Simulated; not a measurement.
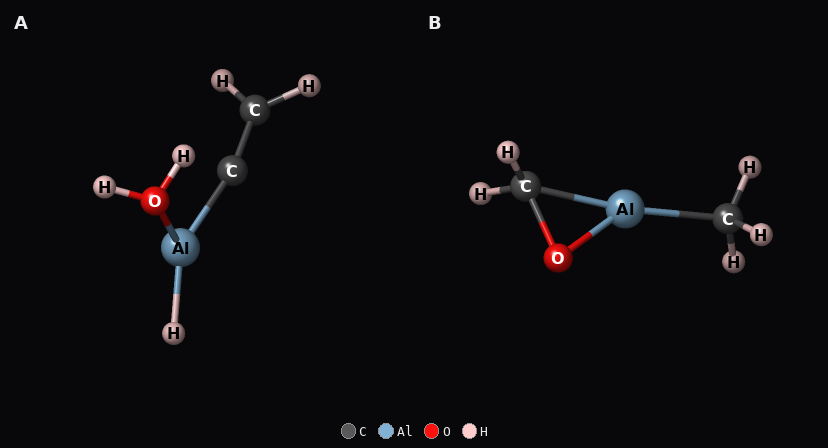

2 stationary structures of one formula. Geometries: PBE0-D4/def2-TZVP. Electronic energies: RHF-CCSD(T) (frozen core)/def2-TZVPP, without zero-point energy. No frequency run is at hand to confirm each as a minimum. Each is one conformer, not always the lowest.

Question: Rank them by energy, lowest first.

Answer: B is lowest; A lies 1.986 eV above it.

Give E(B) − E(A) in eV at these levels too: RHF-CCSD(T) (frozen core)/def2-TZVPP; PBE0-D4/def2-TZVPP; ωB97M-V/def2-TZVPP; PBE-D4/def2-TZVPP; B3LYP-D4/def2-TZVPP; r2SCAN-D4/def2-TZVPP; PBE0-D4/def2-TZVP.

```json
{"level": "RHF-CCSD(T) (frozen core)/def2-TZVPP", "E(B) − E(A) (eV)": "−1.986"}
{"level": "PBE0-D4/def2-TZVPP", "E(B) − E(A) (eV)": "−2.159"}
{"level": "ωB97M-V/def2-TZVPP", "E(B) − E(A) (eV)": "−2.139"}
{"level": "PBE-D4/def2-TZVPP", "E(B) − E(A) (eV)": "−2.054"}
{"level": "B3LYP-D4/def2-TZVPP", "E(B) − E(A) (eV)": "−2.019"}
{"level": "r2SCAN-D4/def2-TZVPP", "E(B) − E(A) (eV)": "−2.113"}
{"level": "PBE0-D4/def2-TZVP", "E(B) − E(A) (eV)": "−2.210"}
```

Cost: 14 timed runs behind this (inputs of 9 atoms) took 1.4 to 44 s of wall time each (median 2.7 s), on 2 threads of Intel Xeon Platinum 8488C. Among them: PBE-D4/def2-TZVPP (2 runs), 1.4 to 1.6 s each; PBE0-D4/def2-TZVP, 44 s. This isn't a like-for-like benchmark. The hosts were shared with other jobs. The program was a development build.
